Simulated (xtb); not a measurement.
# C2H7AlN (SMILES C[CH2][Al][NH2]) at GFN2-xTB

Aim: the adiabatic ionisation energy of C2H7AlN at GFN2-xTB, from 2 runs. 

The calculation is run with xtb 6.7.1.

6 further runs of the same task are left out: 6 set aside as unsound or not needed.

**1. The system as given**

C2H7AlN: 11 atoms, total charge 0, spin state doublet. SMILES: `C[CH2][Al][NH2]`. Geometry: a rough force-field guess. This is one conformer, not always the lowest. The run starts from this shape.

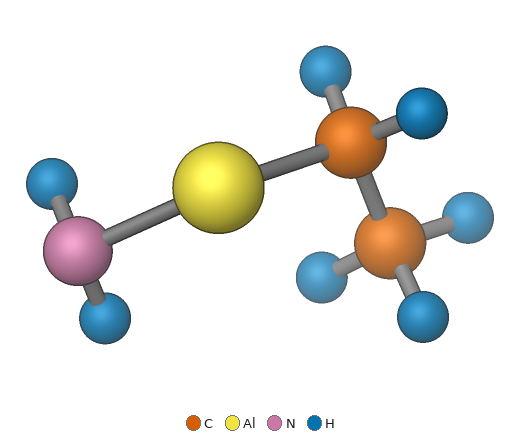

Viewed from a chosen angle; carbon orange, aluminium yellow, nitrogen pink, hydrogen blue.

**2. A structure relaxation at GFN2-xTB**

File coord:

```
$coord
     -1.313926574452      2.111957916882      0.575610577561  c
     -0.774598738484     -0.244908505751      1.942260510890  c
      2.470627935336     -1.664092825345      0.749465381027  al
      3.110678173746     -2.528831499974     -2.703820139115  n
     -1.555811518404      1.826042354226     -1.543150353369  h
     -3.243336947695      2.966870015662      1.241739036492  h
      0.124910896838      3.648683201427      0.909147238557  h
     -0.573909824049      0.167429734642      3.992235410884  h
     -2.263324979464     -1.629321864652      1.676376045156  h
      1.554110764892     -3.843702937489     -3.093103720787  h
      2.587790955063     -0.917651006118     -3.707831629128  h
$end
```

Command:

```bash
$ xtb coord --uhf 1 --opt --json --gfn2 -P 1 | tee coord.out
```

What it wrote:

```text
* xtb version 6.7.1
[...]
          :  # basis functions                  29          :
[...]
          :  # electrons                        23          :
[...]
          :  Hamiltonian                  GFN2-xTB          :
[...]
          :  net charge                          0          :
          :  unpaired electrons                  1          :
[...]
   *** convergence criteria satisfied after 13 iterations ***
[...]
   *** GEOMETRY OPTIMIZATION CONVERGED AFTER 20 ITERATIONS ***
[...]
   *** convergence criteria satisfied after 3 iterations ***
[...]
         ::                     SUMMARY                     ::
         :::::::::::::::::::::::::::::::::::::::::::::::::::::
         :: total energy             -11.774224291178 Eh    ::
         :: gradient norm              0.000716149211 Eh/a0 ::
         :: HOMO-LUMO gap              2.543976797818 eV    ::
         ::.................................................::
         :: SCC energy               -11.925853251385 Eh    ::
         :: -> isotropic ES            0.026908517287 Eh    ::
         :: -> anisotropic ES          0.004732261474 Eh    ::
         :: -> anisotropic XC          0.003977291981 Eh    ::
         :: -> dispersion             -0.004895785060 Eh    ::
         :: repulsion energy           0.151628960207 Eh    ::
         :: add. restraining           0.000000000000 Eh    ::
         :: total charge              -0.000000000000 e     ::
         :::::::::::::::::::::::::::::::::::::::::::::::::::::
[...]
        12        1.0000           -0.2708475              -7.3701 (HOMO)
        13                         -0.1773580              -4.8262 (LUMO)
[...]
     #   Z          covCN         q      C6AA      α(0)
     1   6 c        3.757    -0.087    22.212     6.720
     2   6 c        3.644    -0.161    24.012     7.044
     3  13 al       1.617     0.234   197.859    34.497
     4   7 n        2.503    -0.434    31.394     8.321
     5   1 h        0.925     0.027     2.632     2.537
     6   1 h        0.924     0.024     2.667     2.554
     7   1 h        0.925     0.021     2.714     2.576
     8   1 h        0.923     0.036     2.503     2.474
     9   1 h        0.923     0.029     2.603     2.523
    10   1 h        0.860     0.156     1.362     1.828
    11   1 h        0.860     0.154     1.371     1.834
[...]
     #   Z sym  total        # sym  WBO       # sym  WBO       # sym  WBO
 ---------------------------------------------------------------------------
     1   6 c    3.998 --     2 c    1.000     7 h    0.984     5 h    0.983
                             6 h    0.982
     2   6 c    3.878 --     1 c    1.000     3 al   0.985     9 h    0.929
                             8 h    0.924
     3  13 al   2.596 --     4 n    1.312     2 c    0.985
     4   7 n    3.196 --     3 al   1.312    10 h    0.921    11 h    0.920
     5   1 h    0.999 --     1 c    0.983
     6   1 h    0.999 --     1 c    0.982
     7   1 h    1.000 --     1 c    0.984
     8   1 h    0.999 --     2 c    0.924
     9   1 h    0.999 --     2 c    0.929
    10   1 h    0.976 --     4 n    0.921
    11   1 h    0.976 --     4 n    0.920
[...]
molecular dipole:
                 x           y           z       tot (Debye)
 q only:        0.259      -0.206      -0.059
   full:        0.068      -0.115      -0.195       0.602
molecular quadrupole (traceless):
[...]
          | TOTAL ENERGY              -11.774224291178 Eh   |
          | GRADIENT NORM               0.000716149211 Eh/α |
          | HOMO-LUMO GAP               2.543976797818 eV   |
           -------------------------------------------------
[...]
```

Standard error:

```text
normal termination of xtb
```

Run time: 0.087 s. Hardware: 1 thread of Intel Xeon 6975P-C (Granite Rapids), shared host.

Step by step:

```
step  energy from the first frame kept (eV)
   0                                 0.0000
   1                                -0.4215
   2                                -0.5679
   3                                -0.6090
   4                                -0.6491
   5                                -0.6782
   6                                -0.6715
   7                                -0.7025
   8                                -0.6912
   9                                -0.7148
  10                                -0.7190
  11                                -0.7255
  12                                -0.7281
  13                                -0.7301
  14                                -0.7313
  15                                -0.7322
  16                                -0.7327
  17                                -0.7328
  18                                -0.7330
  19                                -0.7331
```

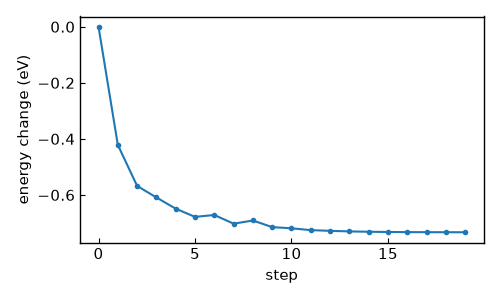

Energy along the run.

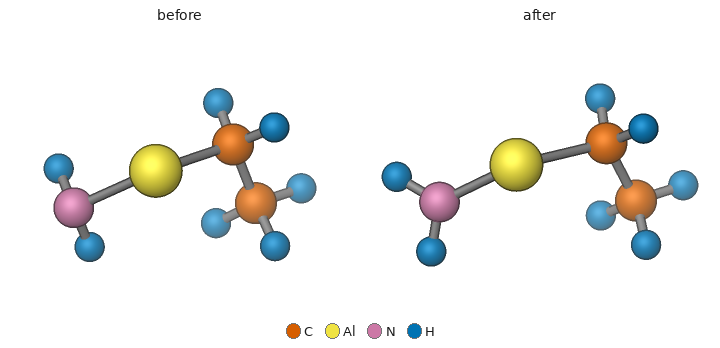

Before and after, at one scale.

After the run. Bond lengths: C1–C2 1.532 Å, C2–Al3 2.062 Å, Al3–N4 1.792 Å, C1–H5 1.089 Å, C1–H6 1.091 Å, C1–H7 1.090 Å, C2–H8 1.101 Å, C2–H9 1.100 Å, N4–H10 1.015 Å, N4–H11 1.016 Å. Some angles: C1–C2–Al3 115.6°, C2–Al3–N4 132.1°, C1–C2–H8 108.9°, C1–C2–H9 108.7°, Al3–C2–H8 108.2°, Al3–C2–H9 109.6°, C2–C1–H5 110.6°, C2–C1–H6 111.3°, C2–C1–H7 110.8°, Al3–N4–H10 126.0°.

**3. The singlet cation: an optimisation with harmonic vibrations at GFN2-xTB**

File mol.json:

```json
{"schema_name": "qcschema_molecule", "schema_version": 2, "symbols": ["C", "C", "Al", "N", "H", "H", "H", "H", "H", "H", "H"], "geometry": [-1.65564575, 2.40696306, 0.7803813, -0.89414281, -0.09397608, 2.02612656, 2.1445368, -1.92217272, 0.40942806, 2.89320849, -2.67294201, -2.80703698, -2.1486375, 2.10965245, -1.19534626, -3.28147162, 3.24962974, 1.7277199, -0.10263103, 3.75802275, 0.84381941, -0.44863988, 0.2587413, 4.02802682, -2.54268319, -1.35994141, 2.04283174, 2.66220837, -4.38112215, -3.64932571, 3.49714606, -1.46038035, -4.16769648], "molecular_charge": 1, "molecular_multiplicity": 1}
```

Command:

```bash
$ xtb mol.json --ohess vtight --gfn 2 --norestart -P 1 > mol.out
```

What it wrote (excerpt; [...] marks lines left out):

```text
* xtb version 6.7.1
[...]
          :  # basis functions                  29          :
[...]
          :  # electrons                        22          :
[...]
          :  Hamiltonian                  GFN2-xTB          :
[...]
          :  net charge                          1          :
          :  unpaired electrons                  0          :
[...]
   *** convergence criteria satisfied after 14 iterations ***
[...]
   *** GEOMETRY OPTIMIZATION CONVERGED AFTER 66 ITERATIONS ***
[...]
   *** convergence criteria satisfied after 3 iterations ***
[...]
         ::                     SUMMARY                     ::
         :::::::::::::::::::::::::::::::::::::::::::::::::::::
         :: total energy             -11.405020538090 Eh    ::
         :: gradient norm              0.000043717668 Eh/a0 ::
         :: HOMO-LUMO gap              3.028287284215 eV    ::
         ::.................................................::
         :: SCC energy               -11.561720064979 Eh    ::
         :: -> isotropic ES            0.112564110454 Eh    ::
         :: -> anisotropic ES         -0.018859207362 Eh    ::
         :: -> anisotropic XC         -0.012500221511 Eh    ::
         :: -> dispersion             -0.003875878466 Eh    ::
         :: repulsion energy           0.156699526889 Eh    ::
         :: add. restraining           0.000000000000 Eh    ::
         :: total charge               1.000000000000 e     ::
         :::::::::::::::::::::::::::::::::::::::::::::::::::::
[...]
        11        2.0000           -0.5874629             -15.9857 (HOMO)
        12                         -0.4761754             -12.9574 (LUMO)
[...]
molecular dipole:
                 x           y           z       tot (Debye)
 q only:        0.802      -1.104      -0.454
   full:        0.839      -1.187      -0.455       3.872
molecular quadrupole (traceless):
[...]
          | TOTAL ENERGY              -11.405020538090 Eh   |
          | TOTAL ENTHALPY            -11.311835782657 Eh   |
          | TOTAL FREE ENERGY         -11.349946166284 Eh   |
          | GRADIENT NORM               0.000043709099 Eh/α |
[...]
```

Standard error:

```text
normal termination of xtb
```

It also wrote vibspectrum:

```text
$vibrational spectrum
#  mode     symmetry     wave number   IR intensity    selection rules
#                         cm**(-1)      (km*mol⁻¹)        IR
     1                      -0.00         0.00000          -
     2                      -0.00         0.00000          -
     3                      -0.00         0.00000          -
     4                       0.00         0.00000          -
     5                       0.00         0.00000          -
     6                       0.00         0.00000          -
     7        a             40.04         0.22103         YES
     8        a            129.32         1.09884         YES
     9        a            181.03         0.54375         YES
    10        a            255.32         3.93941         YES
    11        a            258.67         3.47428         YES
    12        a            389.16       247.78578         YES
    13        a            515.30        33.21659         YES
    14        a            530.86        74.59660         YES
    15        a            617.05        56.69550         YES
    16        a            906.64         0.19338         YES
    17        a            912.71        95.98475         YES
    18        a            962.43         8.16657         YES
    19        a           1004.49         3.10731         YES
    20        a           1143.33        43.70168         YES
    21        a           1161.77         1.17259         YES
    22        a           1341.32        17.80243         YES
    23        a           1380.20        38.45847         YES
    24        a           1406.51         5.66527         YES
    25        a           1460.31        18.38793         YES
    26        a           1463.76         8.04557         YES
    27        a           2833.16         5.62267         YES
    28        a           2840.98         2.53582         YES
    29        a           3023.38         3.07834         YES
    30        a           3024.92         1.40481         YES
    31        a           3034.74         0.03802         YES
    32        a           3283.73        79.56765         YES
    33        a           3289.22        72.25709         YES
$end
```

Run time: 0.37 s. Hardware: 1 thread of Intel Xeon 6975P-C (Granite Rapids), shared host.

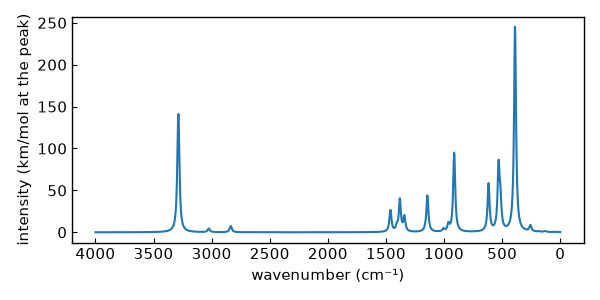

Harmonic infrared spectrum, unscaled, lines broadened by 10 cm⁻¹.

**4. Outcome**

Level: GFN2-xTB.

| quantity | value |
| --- | --- |
| run 1, GFN2-xTB: total energy at the end | -11.77422 Eh |
| run 1, GFN2-xTB: dipole moment | 0.60 D |
| run 1, GFN2-xTB: HOMO energy (partly filled) | -7.37 eV |
| run 1, GFN2-xTB: LUMO energy | -4.83 eV |
| run 1, GFN2-xTB: dispersion energy | -12.85 kJ/mol |
| run 1, GFN2-xTB: mean polarisability (D4 model) | 72.9 bohr³ |
| singlet cation: total energy at the end | -11.40502 Eh |
| singlet cation: HOMO energy | -15.99 eV |
| singlet cation: LUMO energy | -12.96 eV |
| singlet cation: HOMO–LUMO gap | 3.03 eV |
| singlet cation: dispersion energy | -10.18 kJ/mol |
| singlet cation: mean polarisability (D4 model) | 68.0 bohr³ |
| singlet cation: lowest harmonic wavenumber | 40 cm⁻¹ |
| singlet cation: highest harmonic wavenumber | 3289 cm⁻¹ |
| singlet cation: zero-point energy | 223.6 kJ/mol |
| adiabatic ionisation energy (to the singlet cation, no zero-point term) | 10.047 eV |

**Reading.** No empirical shift is applied, and without it xTB methods put this difference several eV too high. The adiabatic ionisation energy (to the singlet cation, no zero-point term) is 10.05 eV (969 kJ/mol). The optimisation (run 1, GFN2-xTB) took 20 steps and changed the energy by -0.733 eV. All 27 modes (singlet cation) are real, so the shape is a minimum at this level. Mulliken charges (singlet cation) run from -0.33 on N4 to +0.43 on Al3.
